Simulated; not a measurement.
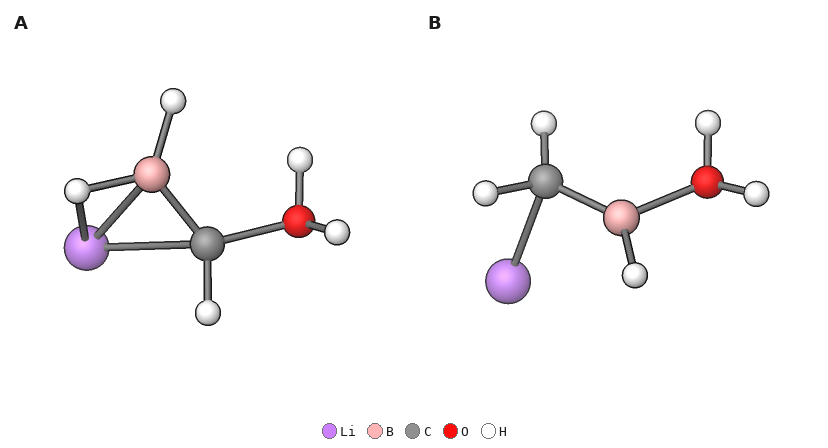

2 stationary structures of one formula. The species has charge +1 and is a spin singlet. Geometries: PBE-D4/def2-SVP. Electronic energies: PBE-D4/def2-SVP, without zero-point energy. No frequency run is at hand to confirm each as a minimum. Each is one conformer, not always the lowest.

Question: Which is lowest in energy, and by how much?

Answer: B is lowest; A lies 1.884 eV above it.

Of two timed runs behind this (inputs of 9 atoms), the shorter took 39 s of wall time and the longer 45 s, on 2 threads of Arm Neoverse V2. The hosts were shared with other jobs. The program was a development build.
